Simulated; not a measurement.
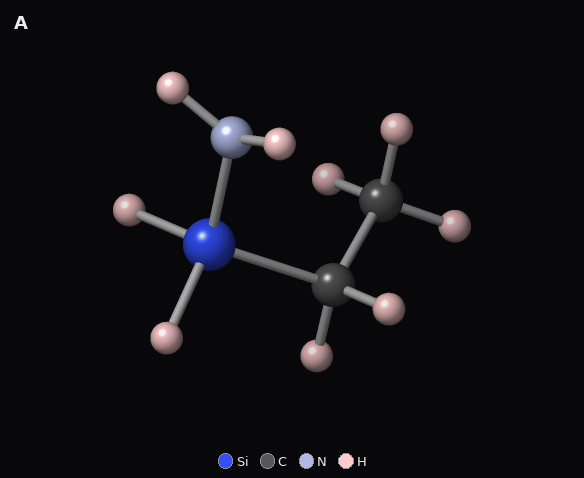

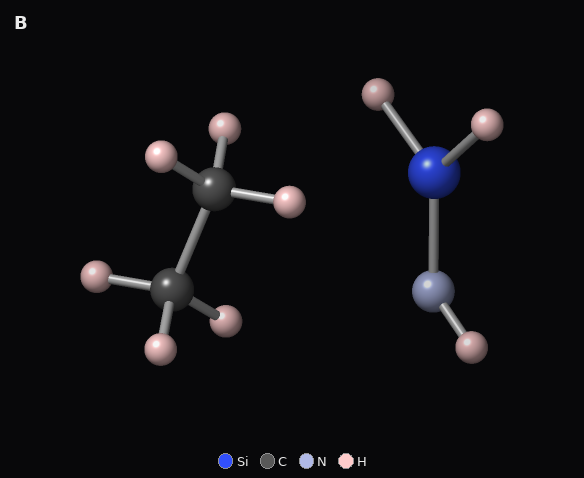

2 stationary structures of one formula. Geometries: PBE0-D4/def2-TZVP. Electronic energies: CCSD(T)/CBS (MP2 limit from def2-TZVPP and def2-QZVPP plus CCSD(T) − MP2), without zero-point energy. Each is one conformer, not always the lowest.

Question: Which is lowest in energy, and by how much?

Answer: A is lowest (a minimum); B lies 205.4 kJ/mol above it (a minimum).
